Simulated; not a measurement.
# What PtSe2 (model cell, started as fluorite) distorts into, part 2 of 2

Wanted: the energy along a soft mode of PtSe2 (model cell, started as fluorite) and the structure at the end.

DFT PBEsol, scalar-relativistic, plane waves, PAW.

So far, highest frequency on the path or at a solved wavevector (cm⁻¹): step 2 (phonons on a q mesh) 171. Also lowest frequency on the path (cm⁻¹): step 2 -90.8.

The structure was built from a prototype and need not be the compound's stable phase.

**4. The mode frozen in, largest atomic shift 0.22 Å**

The atoms are moved along the unstable eigenvector, the largest shift by 0.22 Å, with the cell fixed.

input.yaml reads:

```yaml
crystal:
  lattice:
    - [0.0, 0.0, -6.1983288103]
    - [6.1983288103, 0.0, 0.0]
    - [3.0991644051, -6.1983288103, -3.0991644051]
  atoms:
    - { symbol: Pt, position: [0.75, 0.25, 0.5] }
    - { symbol: Pt, position: [0.25, 0.75, 0.5] }
    - { symbol: Pt, position: [0.5, 0.5, 0.0] }
    - { symbol: Pt, position: [0.0, 0.0, 0.0] }
    - { symbol: Se, position: [0.625, 0.6604934381, 0.25] }
    - { symbol: Se, position: [0.125, 0.0895065619, 0.25] }
    - { symbol: Se, position: [0.4104934381, 0.875, 0.75] }
    - { symbol: Se, position: [0.8395065619, 0.375, 0.75] }
    - { symbol: Se, position: [0.3395065619, 0.375, 0.75] }
    - { symbol: Se, position: [0.9104934381, 0.875, 0.75] }
    - { symbol: Se, position: [0.125, 0.5895065619, 0.25] }
    - { symbol: Se, position: [0.625, 0.1604934381, 0.25] }
kpoints:
  mp_grid: { grid: [6, 6, 6] }
hamiltonian:
  xc: pbesol
scf:
  occupations: { method: methfessel_paxton, width: 0.2 }
output:
  forces: true
  stress: true
  eigenvalues: true
```

Started as:

```
> dft run input.yaml --threads 4 --pin off --max-ram 7168MiB --backend cpu --events-out ev --progress --plain --runs-dir out
```

Numbers of over 12 decimals in the logs are rounded to 6 here.

The program printed:

```text
[...]
Crystal: 12 atoms, lattice volume = 238.135 Å³
Basis set: ecut = 420 eV, 4725 PW (Γ), exchange–correlation on 90×90×108 points (8 copies of the dense FFT grid, shifted against one another)
Bands: 120, of which v1, the nominal top of the filled ones, is band 100 counted from 1 (99 counted from 0)
Symmetry: 16 space group operations
[...]
k-points: 30 of 216
[...]
k-point 0: bands = [... 96 lower, 12.8487, 12.8487, 13.7080, 14.1128, 14.2171, 14.2171, 14.4148, 14.4708, ... 16 higher]
  k-point 1: bands = [... 96 lower, 13.4370, 13.4370, 13.7618, 14.1246, 14.2453, 14.2453, 14.3997, 14.4112, ... 16 higher]
  k-point 2: bands = [... 96 lower, 13.9143, 13.9150, 13.9150, 14.1595, 14.3033, 14.3046, 14.6618, 14.6618, ... 16 higher]
  k-point 29: bands = [... 96 lower, 11.8950, 11.8950, 12.4572, 12.4572, 13.9958, 13.9958, 14.0776, 14.0776, ... 16 higher]
[key lines of the parts left out:]
SCF converged after 8 iterations
Free energy (F): -92928.441328 eV
Fermi energy:    13.945113 eV
P = ⅓ Tr σ = 0.6658 GPa (6.658 kbar)
```

It took 13 s on 4 threads of Arm Neoverse V1, shared host; peak memory 1.3 GiB; 50 s of CPU time.

Numbers from this step:

```yaml
pressure: 0.6658 GPa
energy_from_the_undistorted_cell: -15.64 meV/atom
```

The energy, extrapolated to zero smearing, is -15.64 meV/atom against the undistorted cell.

The run ends at a pressure of 0.67 GPa, with forces up to 0.035 eV/Å.

**5. Energy along the mode, all amplitudes (two of the runs are shown above)**

An imaginary frequency means negative curvature, so the energy should fall and then rise again as anharmonic terms take over.

This step gave:

```
depth at the lowest point sampled  : 15.64 meV/atom
largest atomic shift at that point : 0.22 Å
```

Table of energy from the parent by largest atomic shift:

```tsv
largest atomic shift (Å)	energy from the parent (meV/atom)
0.000	0
0.040	-1.24
0.080	-4.33
0.140	-10.2
0.220	-15.6
0.320	-9.69
0.450	30.0
```

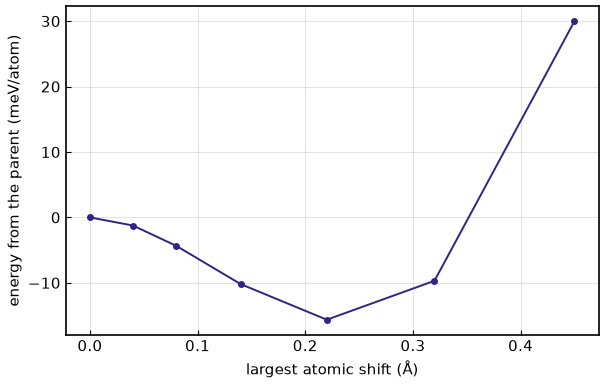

Energy from the parent against largest atomic shift.

Displacement at unit largest shift by atom:

```tsv
atom	x (Å)	y (Å)	z (Å)	size
Pt1	0.00	0.00	0.00	0.00
Pt2	0.00	0.00	0.00	0.00
Pt3	0.00	0.00	0.00	0.00
Pt4	0.00	0.00	0.00	0.00
Se5	1.00	0.00	0.00	1.00
Se6	-1.00	0.00	0.00	1.00
Se7	0.00	0.00	-1.00	1.00
Se8	0.00	0.00	1.00	1.00
Se9	0.00	0.00	1.00	1.00
Se10	0.00	0.00	-1.00	1.00
Se11	-1.00	0.00	0.00	1.00
Se12	1.00	0.00	0.00	1.00
```

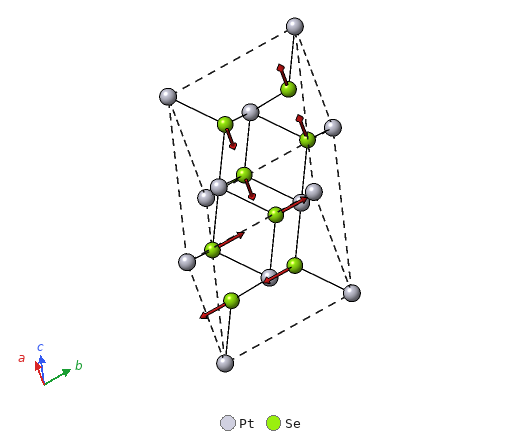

Displacement at unit largest shift as arrows, the longest 1 Å. Some periodic images of atoms are drawn too.

The lowest of the steps tried is at 0.22 Å, 15.6 meV/atom below the parent; the bottom of the well need not coincide with a step.

**6. Relaxation from the frozen mode**

Starting from the lowest point found, all atoms and the cell are let go, so that strain and other modes of the same symmetry can join in.

Changes to input.yaml since step 4:

```diff
@@ -28 +28,6 @@
   eigenvalues: true
+relax:
+  adjacent_minimum: "off"
+  f_tol: 0.002
+  max_steps: 120
+  cell: { stress_tol: 0.03 }
```

The program printed:

```text
[...]
Crystal: 12 atoms, lattice volume = 238.135 Å³
Basis set: ecut = 420 eV, 4725 PW (Γ), exchange–correlation on 90×90×108 points (8 copies of the dense FFT grid, shifted against one another)
Bands: 120, of which v1, the nominal top of the filled ones, is band 100 counted from 1 (99 counted from 0)
Symmetry: 16 space group operations
[...]
k-points: 30 of 216
[...]
SCF iter   1: F=—  HF=-92928.476857 eV  |F-HF|=—  |Δ(HF+E_count)|=         —  Δρ=7.79e-3  dr2=1.51e-1  ethr=1.77e-3  ⟨swp⟩=5.8  Hψ=12360  notcnv=0  defer=13
[...]
SCF iter   8: F=-92928.441328 eV  HF=-92928.441328 eV  |F-HF|=5.59e-9  |Δ(HF+E_count)|=   6.38e-8  S|Δr|=    0.00e0  Δρ=2.64e-6  dr2=1.90e-8  ethr=5.00e-11  ⟨swp⟩=9.2  Hψ=15042  notcnv=0
SCF 1 converged in 8 iterations: F = -92928.441328 eV  dr2 = 1.90e-8
[...]
relax step   1: F+E_penalty+E_count = -92928.44132772 eV  Δ(F+E_penalty+E_count) = +0.000e0 eV  max|allowed force component| = 3.521e-2 eV/Å  Δτ_max = 0.0000 Å  P = +0.666 GPa  Ω = 238.135 Å³  (8 SCF iters, dr2 threshold 1.00e-7 eV, accepted)
Crystal: 12 atoms, lattice volume = 241.859 Å³
Basis set: ecut = 420 eV, 4757 PW (Γ), exchange–correlation on 90×90×108 points (8 copies of the dense FFT grid, shifted against one another)
[...]
SCF iter   5: F=-92928.439454 eV  HF=-92928.439455 eV  |F-HF|=8.78e-7  |Δ(HF+E_count)|=   2.01e-6  S|Δr|=    0.00e0  Δρ=1.90e-5  dr2=9.12e-7  ethr=6.00e-10  ⟨swp⟩=3.5  Hψ=13680  notcnv=0
SCF 2 converged in 5 iterations: F = -92928.439454 eV  dr2 = 9.12e-7
[...]
relax step   2: F+E_penalty+E_count = -92928.43945444 eV  Δ(F+E_penalty+E_count) = +1.873e-3 eV  max|allowed force component| = 2.181e-2 eV/Å  Δτ_max = 0.0174 Å  P = -1.104 GPa  Ω = 241.859 Å³  energy of the carried Pulay correction = -6.837e-4 eV  (5 SCF iters, dr2 threshold 1.20e-6 eV, rejected (line search))
Crystal: 12 atoms, lattice volume = 239.604 Å³
Basis set: ecut = 420 eV, 4733 PW (Γ), exchange–correlation on 90×90×108 points (8 copies of the dense FFT grid, shifted against one another)
[...]
SCF iter   9: F=-92928.446415 eV  HF=-92928.446415 eV  |F-HF|=1.46e-11  |Δ(HF+E_count)|=  2.91e-11  S|Δr|=    0.00e0  Δρ=3.93e-8  dr2=3.53e-12  ethr=1.00e-12  ⟨swp⟩=4.1  Hψ=11978  notcnv=0
SCF 3 converged in 9 iterations: F = -92928.446415 eV  dr2 = 3.53e-12
relax step   3: F+E_penalty+E_count = -92928.44641532 eV  Δ(F+E_penalty+E_count) = -5.088e-3 eV  max|allowed force component| = 2.544e-2 eV/Å  Δτ_max = 0.0092 Å  P = -0.039 GPa  Ω = 239.604 Å³  energy of the carried Pulay correction = -2.710e-4 eV  (9 SCF iters, accepted)
[...]
relax step   4: F+E_penalty+E_count = -92928.44728954 eV  Δ(F+E_penalty+E_count) = -8.742e-4 eV  max|allowed force component| = 9.120e-3 eV/Å  Δτ_max = 0.0155 Å  P = +0.046 GPa  Ω = 239.700 Å³  energy of the carried Pulay correction = -2.887e-4 eV  (6 SCF iters, dr2 threshold 4.04e-8 eV, accepted)
[...]
relax step   5: F+E_penalty+E_count = -92928.44763324 eV  Δ(F+E_penalty+E_count) = -3.437e-4 eV  max|allowed force component| = 4.016e-4 eV/Å  Δτ_max = 0.0033 Å  P = -0.005 GPa  Ω = 239.725 Å³  energy of the carried Pulay correction = -2.932e-4 eV  (6 SCF iters, dr2 threshold 6.16e-8 eV, accepted)
[...]
SCF iter   6: F=-92928.447932 eV  HF=-92928.447932 eV  |F-HF|=1.46e-11  |Δ(HF+E_count)|=  4.37e-11  S|Δr|=    0.00e0  Δρ=2.11e-8  dr2=1.25e-12  ethr=1.00e-12  ⟨swp⟩=5.3  Hψ=12991  notcnv=0
SCF 6 converged in 6 iterations: F = -92928.447932 eV  dr2 = 1.25e-12
[...]
relax step   6: F+E_penalty+E_count = -92928.44793245 eV  Δ(F+E_penalty+E_count) = -2.992e-4 eV  max|allowed force component| = 3.912e-4 eV/Å  Δτ_max = 0.0000 Å  P = -0.006 GPa  Ω = 239.725 Å³  stress off target by 7.27e-3 GPa  SCF on the basis re-selected at this cell (its energy is not comparable with the rows above)  (6 SCF iters)
basis re-selected at this cell: Δ(F+E_penalty+E_count) = -2.992e-4 eV, ΔP = -0.001 GPa vs the last step (what re-selecting the basis moved, of the pressure what is left beyond the Pulay correction that the steps carried, after the strain that the cell walked since its last selection, with what the two solves' SCF thresholds leave and, on support functions, any second-order correction that the steps lacked; it is no m [...]
SCF converged after 6 iterations
[...]
Free energy (F): -92928.447932 eV
[...]
Internal energy: -92928.437802 eV  (E = F + TS)
E sigma→0 (E₀):  -92928.445400 eV
Entropy (-TS):   -0.010130 eV (-0.844 meV/atom)
Fermi energy:    13.765046 eV
[...]
--- Forces (eV/Å), atoms counted from 1 ---
  atom   1  Pt    -0.00000000     0.00000000     0.00000000
  atom   2  Pt    -0.00000000     0.00000000     0.00000000
  atom   3  Pt     0.00000000    -0.00000000    -0.00000000
  atom   4  Pt     0.00000000     0.00000000    -0.00000000
  atom   5  Se    -0.00039120     0.00000000     0.00000000
  atom   6  Se     0.00039120    -0.00000000    -0.00000000
  atom   7  Se    -0.00000000     0.00000000     0.00039120
  atom   8  Se    -0.00000000    -0.00000000    -0.00039120
  atom   9  Se     0.00000000    -0.00000000    -0.00039120
  atom  10  Se     0.00000000     0.00000000     0.00039120
  atom  11  Se     0.00039120    -0.00000000     0.00000000
  atom  12  Se    -0.00039120     0.00000000     0.00000000
  max |Σ_I F_I| component: 5.42e-18 eV/Å
--- Stress (GPa, compression-positive) ---
       -0.007270       0.000000      -0.000000
        0.000000      -0.002166      -0.000000
       -0.000000      -0.000000      -0.007270
  P = ⅓ Tr σ = -0.0056 GPa (-0.056 kbar)
--- Band table (eV; the first three rows and the last of 30) ---
  k-point 0: bands = [... 96 lower, 12.7537, 12.7537, 13.4949, 13.9602, 14.0556, 14.0556, 14.2672, 14.3110, ... 16 higher]
  k-point 1: bands = [... 96 lower, 13.2649, 13.2649, 13.5459, 13.9707, 14.1130, 14.1130, 14.2177, 14.2640, ... 16 higher]
  k-point 2: bands = [... 96 lower, 13.6967, 13.7355, 13.7355, 14.0020, 14.1171, 14.1280, 14.5096, 14.5096, ... 16 higher]
  k-point 29: bands = [... 96 lower, 11.7512, 11.7512, 12.3175, 12.3175, 13.8131, 13.8131, 13.8954, 13.8954, ... 16 higher]
--- Relaxed structure (5 steps of the walk, 4 accepted, 1 SCFs on fresh bases) ---
  F+E_penalty+E_count = -92928.44793245 eV   max|allowed force component| = 3.912e-4 eV/Å   (the final SCF, on the basis selected at the relaxed cell)
  cell:  # Å, volume = 239.7252 Å³
    - [-5.576069260938732e-19, -2.5026800112999215e-11, -6.205025]
    - [6.205025, -2.502679895052988e-11, 5.576069260891864e-19]
    - [3.102512, -6.226250, -3.102512]
  atoms:
    - { symbol: Pt, position: [0.75, 0.250000, 0.500000] }
    - { symbol: Pt, position: [0.250000, 0.75, 0.500000] }
    - { symbol: Pt, position: [0.5, 0.500000, 0.0] }
    - { symbol: Pt, position: [0, 0, 0] }
    - { symbol: Se, position: [0.625000, 0.663933, 0.250000] }
    - { symbol: Se, position: [0.125000, 0.086067, 0.250000] }
    - { symbol: Se, position: [0.413933, 0.875000, 0.750000] }
    - { symbol: Se, position: [0.836067, 0.375000, 0.750000] }
    - { symbol: Se, position: [0.336067, 0.375, 0.75] }
    - { symbol: Se, position: [0.913933, 0.875000, 0.750000] }
    - { symbol: Se, position: [0.125000, 0.586067, 0.250000] }
    - { symbol: Se, position: [0.625000, 0.163933, 0.250000] }
```

It took 90 s on 4 threads; peak memory 1.3 GiB; 5.9 min of CPU time.

Relaxation path:

```tsv
step	energy less that of the first step (eV)	largest force component (eV/Å)	pressure (GPa)	volume (Å³)
1	0.0000	0.0352	0.67	238.14
2	0.0019	0.0218	-1.10	241.86
3	-0.0051	0.0254	-0.04	239.60
4	-0.0060	0.0091	0.05	239.70
5	-0.0063	0.0004	0.00	239.73
6*	-0.0066	0.0004	-0.01	239.73
```

Relaxation steps marked * repeat the geometry before them on a plane-wave basis chosen anew for their cell, so energy and pressure can jump there. Relaxation step 2 was tried and not accepted.

The run keeps the 16 symmetry operations that it works with, so distortions that break them were not tested.

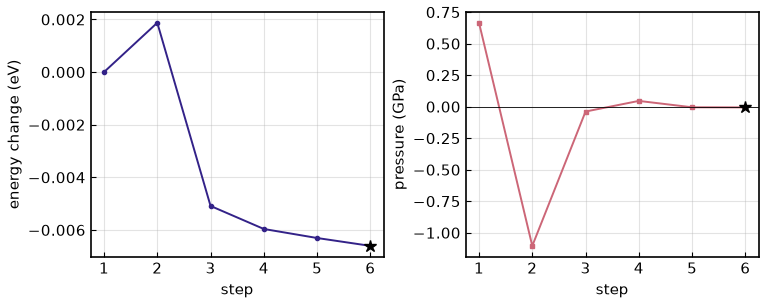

Energy and pressure along the relaxation. Stars mark steps on a basis chosen anew.

```tsv
conventional cell, symmetrised	before	after	change
a (Å)	6.198	6.205	+0.1 %
b (Å)	6.198	6.205	+0.1 %
c (Å)	12.397	12.453	+0.5 %
volume (Å³/atom)	19.84	19.98	+0.7 %
```

The atoms that moved most (Å, as changes of fractional coordinates times the final cell):

```tsv
atom	dx	dy	dz	length
Se8	0.000	0.000	0.021	0.021
Se9	0.000	0.000	0.021	0.021
Se12	0.021	0.000	0.000	0.021
Se5	0.021	0.000	0.000	0.021
Se6	-0.021	0.000	0.000	0.021
Se7	0.000	0.000	-0.021	0.021
Se10	0.000	0.000	-0.021	0.021
Se11	-0.021	0.000	0.000	0.021
```

Final coordinates:

```xyz
12
Lattice="0.0000 0.0000 -6.2050 6.2050 0.0000 0.0000 3.1025 -6.2263 -3.1025" Properties=species:S:1:pos:R:3 pbc="T T T"
Pt    3.1025   -3.1131   -6.2050
Pt    6.2050   -3.1131   -3.1025
Pt    3.1025    0.0000   -3.1025
Pt    0.0000    0.0000    0.0000
Se    4.8953   -1.5566   -4.6538
Se    1.3097   -1.5566   -1.5513
Se    7.7563   -4.6697   -4.8953
Se    4.6538   -4.6697   -7.5147
Se    4.6538   -4.6697   -4.4122
Se    7.7563   -4.6697   -7.9979
Se    4.4122   -1.5566   -1.5513
Se    1.7928   -1.5566   -4.6538
```

This step gave:

```yaml
pressure: -0.005569 GPa
volume_per_atom: 19.98 Å³
```

The distorted start has space group I4_1/acd; the relaxation ends in I4_1/acd.

**7. The phases reached**

The phases reached along the modes that were followed are set side by side.

Energies are those of the first relaxation, on the mesh of the frozen mode; space group, volume and gap are those of the last relaxation. Phases, by row:

```tsv
mode frozen in	space group	energy from parent (meV/atom)	volume (Å³/atom)	gap on mesh (eV)	lowest zone-centre optical mode (cm⁻¹)	largest shift (Å)
parent	Fm-3m	0	19.84	0	–	–
q = (0.25, -0.5, -0.25), 86i cm⁻¹	I4_1/acd	-16.24	19.98	0	–	0.242
```

**8. Outcome**

| Property | Result |
| --- | --- |
| unstable mode of the parent | q = (0.25, -0.5, -0.25), 86i cm⁻¹ |
| depth at the lowest point sampled | 15.6 meV/atom |
| largest atomic shift at that point | 0.22 Å |
| space group reached (within 0.01 Å) | I4_1/acd |
| energy gained over the parent (first relaxation, on the mesh of the frozen mode) | 16.2 meV/atom |
| volume per atom, phase reached | 20.0 Å³ |

**Reading.** Along this mode the structure falls into I4_1/acd, 16.2 meV/atom below the parent. At the parent's cell the well is 15.64 meV/atom deep on the steps tried, with its lowest point at a shift of 0.22 Å. Relaxing atoms and cell changes the gain by +0.60 meV/atom against the lowest step (energies at zero smearing). The modes of the phase reached were not computed on this path. Each path keeps the symmetry of its pattern, so a lower phase may lie along a pattern not tried. With no gap, or one that is small against the smearing, the frequencies hang on the k mesh and the smearing, most of all near Kohn anomalies. A semilocal functional can close a gap that the real compound would have, so the metallic treatment may be an artefact of the level. Spin-orbit coupling is left out, which can matter for the heavy elements here. A phonon run warned that its eigensolver left some bands unconverged in a pass. The starting cell was built on a prototype and not taken from a measurement, so the phase need not exist.

[Logs are printed without paths, hosts, clocks, repeated set-up lines and the standing remarks that a program may print on its own settings, such as how far it seeks lower states.]

[Hosts, paths, dates, database ids (printed as entryN), source tags and the programs' standing remarks are cut or masked in the printed files.]
